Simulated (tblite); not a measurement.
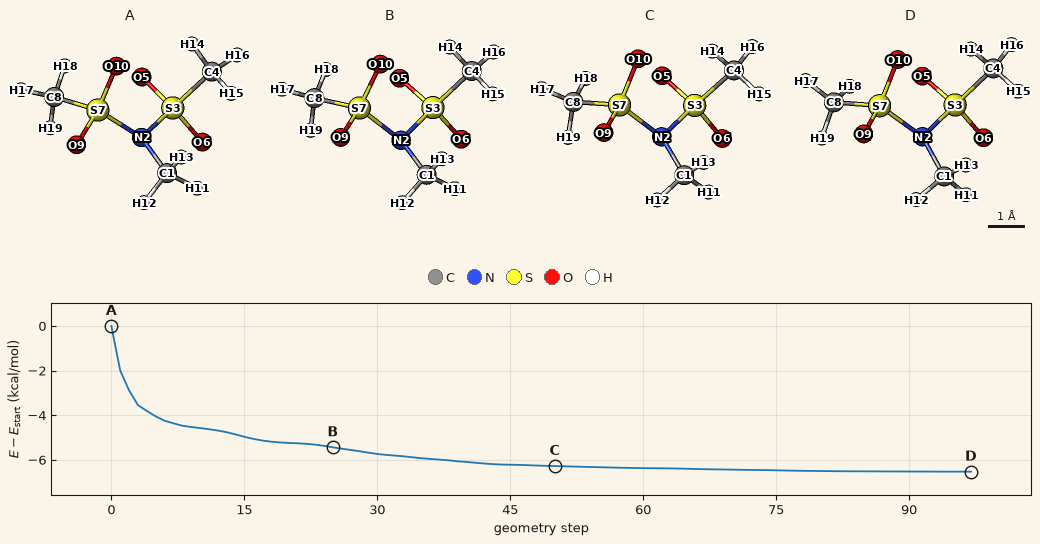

Frames of a relaxation of C$_{3}$H$_{9}$NO$_{4}$S$_{2}$, marked on the history of the run. The picture is a ball-and-stick view, seen at a tilt.

These are results of GFN2-xTB geometry optimisation, gas phase (tblite 0.8.0), not measurements. 

**What happens along the run?**

The atom that moves furthest after the best rigid fit is H18 (0.68 Å). By element the largest moves are H 0.68 Å, O 0.40 Å, C 0.16 Å, S 0.15 Å, N 0.03 Å. Some distances before and after: C4–H16 1.112 → 1.083 Å, S3–O6 1.452 → 1.431 Å, C1–N2 1.461 → 1.445 Å, S3–O5 1.444 → 1.429 Å. Bond angles that change, for instance: N2–C1–H11 112.6° → 107.1°, S3–N2–S7 119.7° → 114.4°, C1–N2–S7 114.8° → 119.5°. Groups turn about S7–C8 by about 20°. Over 97 geometry steps the energy falls by 6.53 kcal/mol. Cost: 0.87 s on 1 thread of Arm Neoverse V1, with other jobs on the host. From step 0 to 25: O9 moves most (0.26 Å), energy −5.44 kcal/mol. From step 25 to 50: H atoms move most (0.29 Å), energy −0.84 kcal/mol. From step 50 to 97: H atoms move most (0.27 Å), energy −0.25 kcal/mol.

| step | E − E(0), kcal/mol |
| --- | --- |
| 0 | 0.00 |
| 1 | -1.99 |
| 2 | -2.88 |
| 3 | -3.54 |
| 4 | -3.81 |
| 5 | -4.05 |
| 6 | -4.24 |
| 7 | -4.36 |
| 8 | -4.47 |
| 9 | -4.52 |
| 10 | -4.57 |
| 15 | -4.96 |
| 19 | -5.22 |
| 24 | -5.37 |
| 28 | -5.61 |
| 33 | -5.84 |
| 37 | -5.99 |
| 42 | -6.16 |
| 47 | -6.24 |
| 51 | -6.29 |
| 56 | -6.34 |
| 60 | -6.37 |
| 65 | -6.40 |
| 70 | -6.44 |
| 74 | -6.46 |
| 79 | -6.49 |
| 83 | -6.51 |
| 88 | -6.52 |
| 92 | -6.52 |
| 97 | -6.53 |
